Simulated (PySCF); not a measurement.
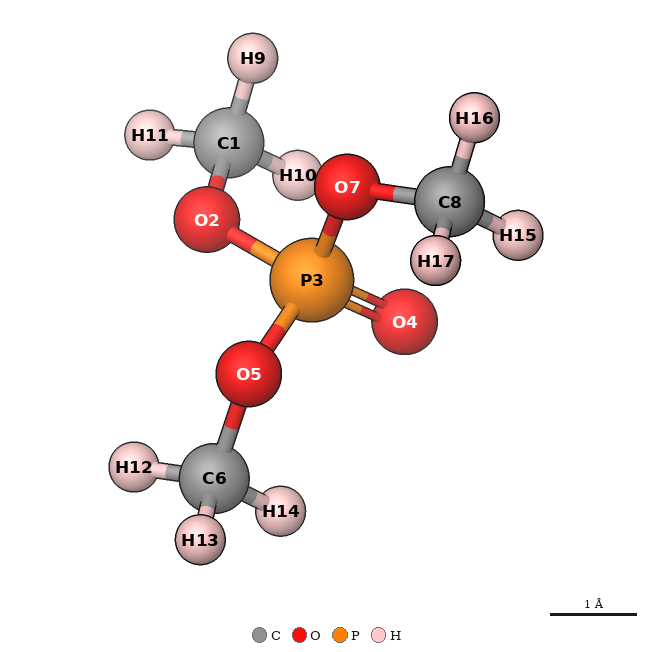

Orthographic view. Distant atoms are faded towards the background colour. The computed structure is the end point of a PBE0-D3(BJ)/def2-SVP optimisation. No frequency run is at hand to confirm it as a minimum.

Write a MOL file (V2000) with the atoms in numerical order, bonds sorted by atom number with the orders drawn, and coordinates in the frame of the picture: x right, y up, z towards the viewer, origin at the mean position.

```
C3H9O4P
                    3D

 17 16  0  0  0  0  0  0  0  0999 V2000
   -0.8700    1.5700   -1.8700 C   0  0  0  0  0  0  0  0  0  0  0  0
   -1.1300    0.6700   -0.8000 O   0  0  0  0  0  0  0  0  0  0  0  0
    0.1000   -0.0400   -0.0600 P   0  0  0  0  0  0  0  0  0  0  0  0
    1.1900   -0.5300   -0.9400 O   0  0  0  0  0  0  0  0  0  0  0  0
   -0.6400   -1.1400    0.8400 O   0  0  0  0  0  0  0  0  0  0  0  0
   -1.0400   -2.3600    0.2500 C   0  0  0  0  0  0  0  0  0  0  0  0
    0.5200    1.0500    1.0300 O   0  0  0  0  0  0  0  0  0  0  0  0
    1.7100    0.8800    1.7700 C   0  0  0  0  0  0  0  0  0  0  0  0
   -0.5900    2.5600   -1.4700 H   0  0  0  0  0  0  0  0  0  0  0  0
   -0.0600    1.1900   -2.5100 H   0  0  0  0  0  0  0  0  0  0  0  0
   -1.8000    1.6600   -2.4500 H   0  0  0  0  0  0  0  0  0  0  0  0
   -1.9800   -2.2300   -0.3100 H   0  0  0  0  0  0  0  0  0  0  0  0
   -1.2100   -3.0800    1.0600 H   0  0  0  0  0  0  0  0  0  0  0  0
   -0.2700   -2.7500   -0.4300 H   0  0  0  0  0  0  0  0  0  0  0  0
    2.5200    0.4900    1.1200 H   0  0  0  0  0  0  0  0  0  0  0  0
    2.0100    1.8600    2.1600 H   0  0  0  0  0  0  0  0  0  0  0  0
    1.5500    0.1900    2.6100 H   0  0  0  0  0  0  0  0  0  0  0  0
  1  2  1  0
  1  9  1  0
  1 10  1  0
  1 11  1  0
  2  3  1  0
  3  4  2  0
  3  5  1  0
  3  7  1  0
  5  6  1  0
  6 12  1  0
  6 13  1  0
  6 14  1  0
  7  8  1  0
  8 15  1  0
  8 16  1  0
  8 17  1  0
M  END
```

Time and hardware: the PBE0-D3(BJ)/def2-SVP geometry optimisation behind this (17 atoms in its input) took 1.7 min (wall time) on one thread of Arm Neoverse V1, with a peak memory of 0.65 GiB. The host was shared with other jobs.
